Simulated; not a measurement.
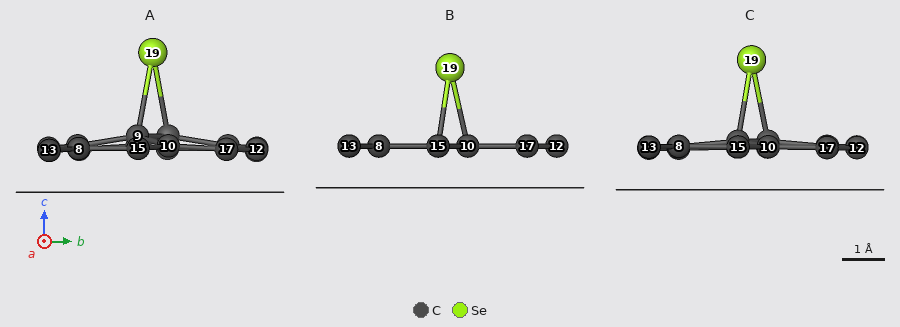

3 geometries from one relaxation of a slab of composition C₁₈Se, in shuffled order. Style: ball-and-stick. Shown: the cell of the calculation, outlined in the plane, without the vacuum (origin shifted), along the a axis.

It is Se on graphene monolayer, set down by a guess. The run was meant to prepare an end point of a later path (adatom hop) calculation, from a guessed geometry; whether the relaxed structure still is that end point isn't judged here.

Theory: DFT PBE, scalar-relativistic, plane waves, PAW. (plane-wave cutoff 420 eV; k-point mesh 2 × 2 × 1; occupations fermi dirac; smearing width 0.02 eV; no spin polarisation; atoms relaxed in a fixed cell; force threshold 0.03 eV/Å; at most 60 steps)

Order the frames from highest to lowest energy.

Answer. B, C, A. They are steps 0, 1, 4, at +1.039 eV per cell of the calculation, +0.212 eV per cell of the calculation relative to the last. The energy falls by 1.039 eV per cell of the calculation in 4 geometry steps. The largest force component goes from 3.9 to 0.013 eV/Å. The atom that moves furthest relative to the structure's centre is the Se atom (0.37 Å at 13° to the normal (+c side)). By element the largest moves are Se 0.37 Å, C 0.24 Å. The cell doesn't change. Among the contacts that change: C–Se 2.615 → 2.939 Å, C–Se 2.008 → 2.134 Å, C–C 1.424 → 1.468 Å, C–C 1.424 → 1.397 Å. Among the angles between lasting bonds that change: C–C–Se 97.8° → 108.4°, C–C–Se 102.3° → 108.4°, C–C–Se 102.6° → 108.4°.

Limits of the set-up: the periodic images lie only 7.4 Å apart, so the values are limited by the cell's size.

Cost: the PBE relaxation behind this (19 atoms in its input) took 26 s (wall time) on one thread of Arm Neoverse V2, with a peak memory of 0.65 GiB. Launch command: `dft run input.yaml --threads 1 --pin off --max-ram 3072MiB --backend cpu --events-out ev --progress --plain --runs-dir out`. The host was shared with other jobs. The program was a development build.
